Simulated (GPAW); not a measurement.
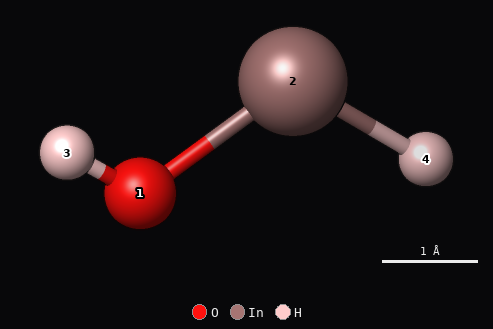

Fig. 1: The input geometry (ball-and-stick view, seen at a tilt; atoms are numbered from 1 in the order of the input). Sticks mark near contacts.

**Property calculation of InH$_{2}$O**

InH$_{2}$O, multiplicity 2, computed with revPBE/dzp, UKS, dispersion D3(0), scalar-relativistic datasets (GPAW 26.7.0).

The geometry comes from this level: PBE0-D4/def2-TZVP.

The input (mol.py)
```python
from ase.calculators.mixing import SumCalculator
from ase.io import read
from dftd3.ase import DFTD3
from gpaw import GPAW
from gpaw.analyse.hirshfeld import HirshfeldPartitioning

# Atomic positions
system = read('mol.sdf')
system.center(vacuum=5.0)
system.set_initial_magnetic_moments([1.0, 0.0, 0.0, 0.0])

# GPAW settings
calc = GPAW(mode='lcao',
            basis='dzp',
            h=0.25,
            xc='revPBE',
            occupations={'name': 'fermi-dirac', 'width': 0.0, 'fixmagmom': True},
            nbands='150%',
            maxiter=100,
            symmetry='off',
            legacy_gpaw=True,
            txt='mol.txt')
system.calc = SumCalculator([DFTD3(method='revPBE', damping='d3zero'), calc])

energy = system.get_potential_energy()
print(f'Energy                  {energy:.5f} eV')
forces = system.get_forces()
print('Forces (eV/Ang)')
for symbol, f in zip(system.symbols, forces):
    print(f'{symbol:2} {f[0]:9.4f} {f[1]:9.4f} {f[2]:9.4f}')
print('Moments:', calc.get_magnetic_moments(system).round(3))
hirshfeld = HirshfeldPartitioning(calc)
charges = hirshfeld.get_charges()
volumes = hirshfeld.get_effective_volume_ratios()
for symbol, q, v in zip(system.symbols, charges, volumes):
    print(f'{symbol:2} charge {q:7.3f}  volume ratio {v:6.3f}')
```

File mol.sdf
```

     RDKit          3D

  4  3  0  0  0  0  0  0  0  0999 V2000
   -0.2984   -1.0206    0.2950 O   0  0  0  0  0  0  0  0  0  0  0  0
    0.5639    0.7466   -0.0885 In  0  0  0  0  0  2  0  0  0  0  0  0
    0.2368   -1.6294    0.8091 H   0  0  0  0  0  0  0  0  0  0  0  0
   -0.4467    1.8430   -1.0360 H   0  0  0  0  0  0  0  0  0  0  0  0
  2  1  1  0
  3  1  1  0
  4  2  1  0
M  RAD  1   2   2
M  END
$$$$
```

Launched with:
```bash
OMP_NUM_THREADS=1 python mol.py
```

Log
```
Energy                  -12.19757 eV
Forces (eV/Ang)
O    -0.8331    1.2468   -0.1223
In    0.6272    0.6504    0.0226
H     0.9843   -1.2062    0.8016
H    -0.2733    0.4688   -0.1913
Moments: [ 0.093  0.183 -0.001  0.069]
O  charge  -0.322  volume ratio  1.044
In charge   0.343  volume ratio  0.857
H  charge   0.110  volume ratio  0.716
H  charge  -0.129  volume ratio  0.909
```

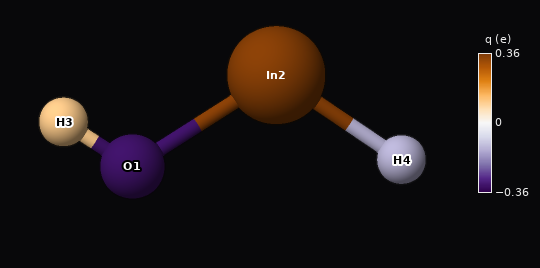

Fig. 2: Hirshfeld charges, as the colour of each atom (ball-and-stick view, seen on its broad side; atoms are numbered from 1 in the order of the input). By element: O −0.32, In +0.34 and H −0.13 to +0.11 e.

Key numbers

```tsv
quantity	value
outcome	converged
energy relative to the program's reference atoms	−12.1976 eV
dispersion energy	−0.000496 hartree
basis functions	46
largest force	1.751 eV/Å
dipole moment	1.74 D
hardware	1 thread of Intel Xeon (Granite Rapids), 12 GiB of memory available, shared host
wall time	6.9 s
peak memory	0.39 GiB
```

Remarks

Settings noted for this run: nbands set to 150%; h set to 0.25 (from 0.16). On so coarse a grid the energy depends on the position of the molecule, which gives spurious forces.
